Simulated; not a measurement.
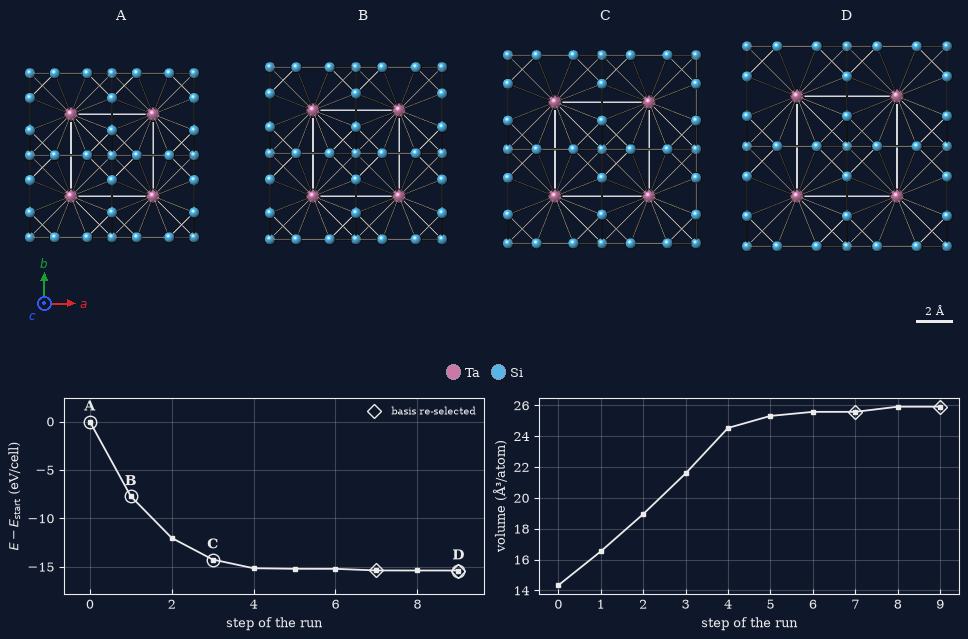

Frames of a relaxation of solid TaSi$_{6}$ (a generated structure, set up in Pm-3m) (coarse preliminary run), marked on the history of the run. A ball-and-stick model of the cell of the calculation, seen along the c axis.

Computed with DFT PBE, scalar-relativistic, plane waves, PAW.

The input:
```yaml
crystal:
  lattice:
    - [4.64644313, 0.0, 0.0]
    - [0.0, 4.64644313, 0.0]
    - [0.0, 0.0, 4.64644313]
  atoms:
    - { symbol: Ta, position: [0.0, 0.0, 0.0] }
    - { symbol: Si, position: [0.19750001, 0.5, 0.5] }
    - { symbol: Si, position: [0.5, 0.19750001, 0.5] }
    - { symbol: Si, position: [0.80249999, 0.5, 0.5] }
    - { symbol: Si, position: [0.5, 0.80249999, 0.5] }
    - { symbol: Si, position: [0.5, 0.5, 0.19750001] }
    - { symbol: Si, position: [0.5, 0.5, 0.80249999] }
basis:
  ecutwfc: 420
kpoints:
  mp_grid: { grid: [4, 4, 4] }
hamiltonian:
  xc: pbe
scf:
  occupations: { method: gaussian, width: 0.1 }
  lower_state_search: "off"
output:
  forces: true
  stress: true
  eigenvalues: true
relax:
  adjacent_minimum: "off"
  f_tol: 0.04
  max_steps: 70
  cell: { stress_tol: 0.4 }
```

Run as
```bash
dft run input.yaml --threads 1 --pin off --max-ram 2048MiB --backend cpu --events-out ev --progress --plain --runs-dir out
```

What happens along the run?

Answer. Over 7 accepted moves (9 points after the start) the energy falls by 15.378 eV per cell of the calculation. Largest force component: 5 eV/Å at the start, 0.0035 eV/Å at the end. The pressure goes from 103.91 to 0.00 GPa. The SCF was repeated twice at an unchanged geometry on a basis and grid sized afresh for the cell, which shifted the energy by 0.168 eV per cell of the calculation at most. The largest moves relative to the cell, 0.004 Å, are those of Si2, Si3, Si4, Si5, Si6 and Si7. Si4 goes along −a. Ta stays in place. Cell: a = b = c 4.646 → 5.661 Å (+21.8 %). Volume +80.8 %. Near-neighbour distances that change, for instance: Ta1–Si2 3.411 → 4.157 Å, Si2–Si4 2.811 → 3.416 Å, Si2–Si3 1.988 → 2.416 Å, Si2–Si4 (another image) 1.835 → 2.245 Å. The space group stays Pm-3m (No. 221). The run took 22 s on 1 thread of Arm Neoverse V2 (shared host), peak memory 0.4 GiB. Energy changes below include the shifts from bases selected anew. From step 0 to 1: volume +15.3 %, energy −7.708 eV per cell of the calculation. From step 1 to 3: volume +30.6 %, energy −6.534 eV per cell of the calculation. From step 3 to 9: volume +20.1 %, energy −1.135 eV per cell of the calculation.

```tsv
step	E − E(0), meV/atom	largest force component, eV/Å	pressure, GPa	volume, Å³/atom	note
0	0.00	4.9521	103.91	14.331	
1	-1101.21	1.2541	56.65	16.530	
2	-1716.30	0.7233	28.02	18.948	
3	-2034.67	0.0623	12.82	21.587	
4	-2163.34	0.4267	2.60	24.536	
5	-2171.58	0.1758	0.63	25.319	
6	-2172.27	0.0031	-0.01	25.581	
7	-2196.21	0.0026	0.64	25.581	same geometry, new basis
8	-2196.83	0.0038	0.00	25.917	
9	-2196.87	0.0035	0.00	25.917	same geometry, new basis
```
